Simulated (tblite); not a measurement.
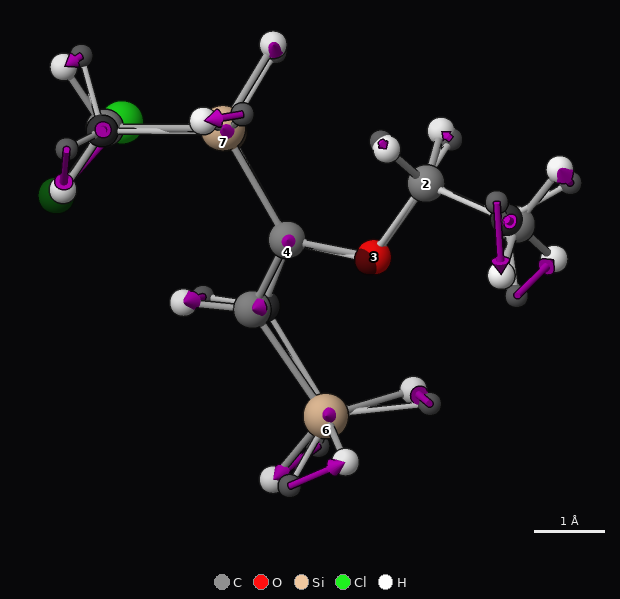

This is a relaxation of C₅H₁₃ClOSi₂. The starting structure is drawn faded, the final one solid; purple arrows show the displacements, at their true length. The two geometries are superimposed by the best rigid fit.

The picture is a ball-and-stick view, seen at a tilt.

These are results of tblite, GFN2-xTB geometry optimisation, gas phase, not measurements. 

What did the optimiser do to the structure, and how much energy did it gain?

The Cl atom moves most after the best rigid fit: 1.60 Å. Largest moves by element: Cl 1.60 Å, H 1.23 Å, C 0.34 Å, Si 0.32 Å, O 0.09 Å. Among the contacts that change: C–Si 1.824 → 1.907 Å, C–Si 1.830 → 1.891 Å, C–C 1.289 → 1.340 Å, C–Cl 1.736 → 1.783 Å. Among the angles between lasting bonds that change: Si–C–Cl 118.3° → 109.3°, C–Si–C 117.3° → 109.6°, C–Si–H 104.0° → 111.4°. Among other motions, groups turn about C–C by about 50°, C–Si by about 35°, C–Si by about 30°. The energy falls by 0.804 eV in 216 geometry steps.

Run time: the GFN2-xTB geometry optimisation behind this (22 atoms in its input) took 4.5 s of wall time on one thread of Arm Neoverse N1, with a peak memory of 0.18 GiB. The host was shared with other jobs, which can slow a run.
